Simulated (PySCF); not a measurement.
**C4H6 (methylenecyclopropane) at 6 levels**

Wanted: a comparison of 6 runs (B3LYP/6-31G*, B3LYP/def2-SVP, CAM-B3LYP/def2-SVP, TPSS/def2-SVP, r2SCAN/def2-SVP, CCSD(T)/def2-SVP) of C4H6 (methylenecyclopropane). 

The calculation is run with PySCF 2.14.0.

2 further runs of the same task are left out: 2 set aside as unsound or not needed.

## Step 1: The system as given

The species is C4H6 (10 atoms), meant as a singlet with charge 0. SMILES: `C=C1CC1`. The shape is that of a PBE0-D4/def2-TZVP optimisation.

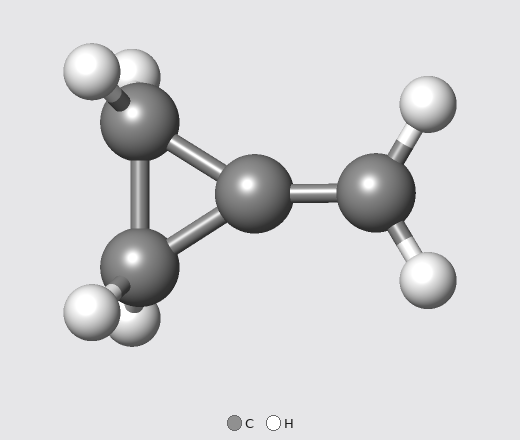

The structure, seen from a chosen angle (carbon grey, hydrogen white).

## Step 2: A single-point energy at B3LYP/6-31G(d) (spherical functions) (run 1)

The input, calc.py:

```python
from pyscf import gto, dft

mol = gto.M(
    atom=[
    ('C', (-1.246550, 0.749310, -0.827290)),
    ('C', (-0.267200, 0.160900, -0.177320)),
    ('C', (0.559730, -1.024530, 0.014480)),
    ('C', (0.756050, 0.233700, 0.858730)),
    ('H', (-1.784520, 0.237140, -1.617880)),
    ('H', (-1.546990, 1.765000, -0.593050)),
    ('H', (0.122140, -1.892780, 0.496620)),
    ('H', (1.316520, -1.257730, -0.727620)),
    ('H', (1.642590, 0.831980, 0.674530)),
    ('H', (0.448240, 0.197000, 1.898790)),
],
    max_memory=1860,
    verbose=3,
    spin=0,
    basis='6-31g*',
)

calc0 = dft.RKS(mol)
calc0.xc = 'b3lyp'
calc0.conv_tol = 1e-10
calc0.grids.level = 5
calc0.kernel()
if not calc0.converged:
    calc0 = calc0.newton().run(calc0.mo_coeff, calc0.mo_occ)

energy = calc0.e_tot
print(f'total energy: {energy:.8f} hartree')
```

The run is started by

```bash
$ OMP_NUM_THREADS=1 python calc.py
```

The program printed:

```text
converged SCF energy = -155.959207613862
total energy: -155.95920761 hartree
```

It took 13 s on 1 thread of Arm Neoverse V2, shared host; peak memory 0.35 GiB.

## Step 3: The energy at B3LYP/def2-SVP (run 2)

The input, mol.xyz:

```xyz
10

C     -1.246550     0.749310    -0.827290
C     -0.267200     0.160900    -0.177320
C      0.559730    -1.024530     0.014480
C      0.756050     0.233700     0.858730
H     -1.784520     0.237140    -1.617880
H     -1.546990     1.765000    -0.593050
H      0.122140    -1.892780     0.496620
H      1.316520    -1.257730    -0.727620
H      1.642590     0.831980     0.674530
H      0.448240     0.197000     1.898790
```

The input, input.py:

```python
# C=C1CC1
from pyscf import gto, dft

system = gto.Mole()
system.atom = 'mol.xyz'
system.verbose = 4
system.max_memory = 1860
system.basis = 'def2-svp'
system.build()

myscf = dft.RKS(system, xc='b3lyp')
myscf.conv_tol = 1e-10
myscf.grids.level = 5
myscf.kernel()
if not myscf.converged:
    myscf = myscf.newton().run(myscf.mo_coeff, myscf.mo_occ)

e_final = myscf.e_tot
print('Final energy', e_final)
```

The run is started by

```bash
$ OMP_NUM_THREADS=1 python input.py
```

The program printed:

```text
PySCF version 2.14.0

[... 78 lines left out ...]
converged SCF energy = -155.851389467422
Final energy -155.8513894674224
```

It took 16 s on 1 thread of Arm Neoverse V2, shared host; peak memory 0.43 GiB.

Runs 3 to 4 aren't shown in full; the table further down has their settings and results.

## Step 4: The energy at r2SCAN/def2-SVP (run 5)

The input, job.py:

```python
# C=C1CC1
from pyscf import gto, dft

system = gto.M(
    atom='''
C     -2.355638     1.415991    -1.563352
C     -0.504935     0.304057    -0.335086
C      1.057736    -1.936081     0.027363
C      1.428727     0.441629     1.622765
H     -3.372254     0.448130    -3.057350
H     -2.923387     3.335367    -1.120702
H      0.230811    -3.576836     0.938476
H      2.487862    -2.376765    -1.375003
H      3.104045     1.572214     1.274677
H      0.847051     0.372276     3.588193
''',
    unit='bohr',
    spin=0,
    max_memory=1860,
    verbose=4,
    charge=0,
    basis='def2-svp',
)

myscf = dft.RKS(system)
myscf.xc = 'r2scan'
myscf.grids.level = 5
myscf.conv_tol = 1e-10
myscf.kernel()
if not myscf.converged:
    myscf = myscf.newton().run(myscf.mo_coeff, myscf.mo_occ)

energy = myscf.e_tot
print('E(%s) = %.9f' % ('R2SCAN', energy))
```

The run is started by

```bash
$ OMP_NUM_THREADS=1 python job.py
```

The program printed:

```text
PySCF version 2.14.0

[... 81 lines left out ...]
converged SCF energy = -155.746428928215
E(R2SCAN) = -155.746428928
```

Wall time 33 s (1 thread of Arm Neoverse V2, shared host); peak memory 0.47 GiB.

## Step 5: A single-point energy at CCSD(T)/def2-SVP (run 6)

The input, run.py:

```python
from pyscf import gto, scf, cc

mol = gto.Mole()
mol.atom = '''
C     -2.355638     1.415991    -1.563352
C     -0.504935     0.304057    -0.335086
C      1.057736    -1.936081     0.027363
C      1.428727     0.441629     1.622765
H     -3.372254     0.448130    -3.057350
H     -2.923387     3.335367    -1.120702
H      0.230811    -3.576836     0.938476
H      2.487862    -2.376765    -1.375003
H      3.104045     1.572214     1.274677
H      0.847051     0.372276     3.588193
'''
mol.verbose = 3
mol.max_memory = 1860
mol.basis = 'def2-svp'
mol.unit = 'bohr'
mol.build()

mf = scf.RHF(mol)
mf.conv_tol = 1e-10
mf.kernel()
if not mf.converged:
    mf = mf.newton().run(mf.mo_coeff, mf.mo_occ)

mycc = cc.CCSD(mf, frozen=4)
mycc.kernel()
e_t = mycc.ccsd_t()
energy = mycc.e_tot + e_t
print(f'total energy: {energy:.8f} hartree')
```

The run is started by

```bash
$ OMP_NUM_THREADS=1 python run.py
```

The program printed:

```text
converged SCF energy = -154.777849886543
E(CCSD) = -155.3604427219976  E_corr = -0.5825928354547625
CCSD(T) correction = -0.0207117930088696
total energy: -155.38115452 hartree
```

It took 25 s on 1 thread of Arm Neoverse V2, shared host; peak memory 0.43 GiB.

## Step 6: All runs side by side

| run | level | integration grid | frozen core orbitals | energy (Eh) | dipole moment (D) of the reference | HOMO energy (eV) | LUMO energy (eV) | wall time |
| --- | --- | --- | --- | --- | --- | --- | --- | --- |
| 1 | B3LYP/6-31G* (spherical functions) | 5 | – | -155.959208 | 0.42 | -6.87 | 0.46 | 13 s |
| 2 | B3LYP/def2-SVP | 5 | – | -155.851389 | 0.39 | -7.11 | 0.13 | 16 s |
| 3 | CAM-B3LYP/def2-SVP | 5 | – | -155.750859 | 0.38 | -8.70 | 1.54 | 21 s |
| 4 | TPSS/def2-SVP | 5 | – | -155.885072 | 0.37 | -6.23 | -0.50 | 34 s |
| 5 | r2SCAN/def2-SVP | 5 | – | -155.746429 | 0.43 | -6.43 | -0.46 | 33 s |
| 6 | CCSD(T)/def2-SVP | – | 4 | -155.381155 | 0.37 | -9.91 | 4.23 | 25 s |

## Step 7: What came out

| quantity | value |
| --- | --- |
| run 6: total energy | -155.38115 Eh |
| run 6: dipole moment (Hartree–Fock density) | 0.37 D |
| run 6: HOMO energy (Hartree–Fock orbitals) | -9.91 eV |
| run 6: LUMO energy (Hartree–Fock orbitals) | 4.23 eV |
| run 6: HOMO–LUMO gap (Hartree–Fock orbitals) | 14.14 eV |
| run 6: correlation energy (4 core orbitals frozen) | -603.3 mEh |
| run 6: (T) correction | -20.71 mEh |
| run 6: T1 diagnostic | 0.009 |

In words: Over runs 1, 2, 3, 4, 5 the dipole moment (its size) runs from 0.37 D (TPSS/def2-SVP) to 0.43 D (r2SCAN/def2-SVP). Over runs 1, 2, 3, 4, 5 the HOMO–LUMO gap runs from 5.73 eV (TPSS/def2-SVP) to 10.24 eV (CAM-B3LYP/def2-SVP). Totals of different functionals can't be ranked against each other. All runs together took 2.4 min, the longest 34 s.
